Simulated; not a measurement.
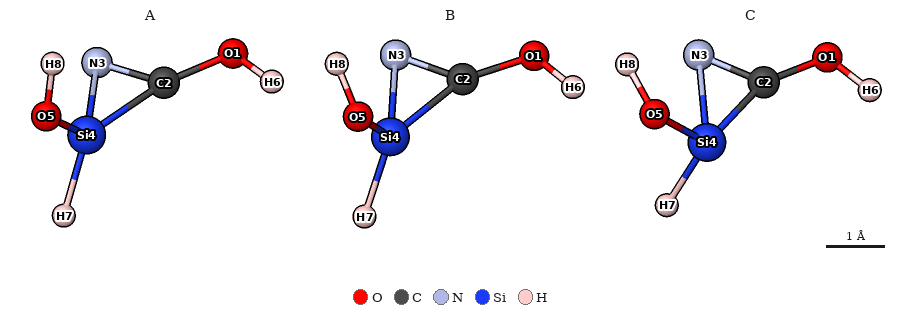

3 geometries from one relaxation of CH₃NO₂Si, in shuffled order. Style: ball-and-stick. Shown at a tilt.

The run was meant to prepare an end point of a later path (torsion) calculation, from a guessed geometry; whether the relaxed structure still is that end point isn't judged here.

Level of theory: RKS PBE-D4/def2-SVP. (no spin polarisation; force threshold 0.015 eV/Å; at most 40 steps)

### Order the frames from highest to lowest energy.

C, B, A. They are steps 0, 2, 12, at +1.072 eV, +0.150 eV relative to the last. The atom that moves furthest after the best rigid fit is H8 (0.66 Å). By element the largest moves are H 0.66 Å, N 0.47 Å, Si 0.46 Å, O 0.17 Å, C 0.16 Å. Among the contacts that change: C2–Si4 1.695 → 1.797 Å, N3–Si4 1.877 → 1.796 Å, C2–N3 1.237 → 1.304 Å, O1–C2 1.292 → 1.342 Å. Among the angles between lasting bonds that change: N3–Si4–O5 100.1° → 122.2°, N3–Si4–H7 105.7° → 122.2°, N3–C2–Si4 77.9° → 68.7°. Over 10 accepted moves (12 points after the start) the energy falls by 1.072 eV. The largest force component goes from 3.3 to 0.011 eV/Å. The line search rejected the trial steps at points 6, 10 of the run, counted from 0. Cost: 48 s on 1 thread of Intel(R) Xeon(R) Processor @ 2.70GHz (shared host), peak memory 0.16 GiB.
